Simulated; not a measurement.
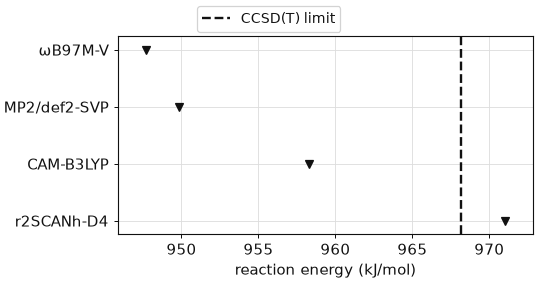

Electronic reaction energy of SiHSClF₂ (F[Si](F)(S)Cl) → F₂ (FF) + SiHSCl (S[Si]Cl) [singlet] (SMILES in brackets) at several levels (functionals in def2-TZVPP unless a basis is named), isolated molecules at PBE0-D4 triple-zeta geometries, minima by their frequencies, no zero-point or thermal terms. The line is frozen-core CCSD(T) at the basis limit (MP2 extrapolated from triple and quadruple zeta, plus CCSD(T) less MP2 in a smaller set). No dispersion term is added to CAM-B3LYP. The distance of MP2/def2-SVP to the limit includes basis error. The limit lies 17.3 kJ/mol from CCSD(T)/def2-TZVPP, so the line itself is uncertain by a part of that.

> What range do the values span, the line included?

From 947.7 kJ/mol (ωB97M-V) to 971.0 kJ/mol (r2SCANh-D4).

> Give the values.

| level | kJ/mol | less CCSD(T) limit |
| --- | --- | --- |
| ωB97M-V | 947.7 | −20.4 |
| MP2/def2-SVP | 949.9 | −18.3 |
| CAM-B3LYP | 958.3 | −9.8 |
| r2SCANh-D4 | 971.0 | 2.9 |
| CCSD(T) limit | 968.1 | 0.0 |
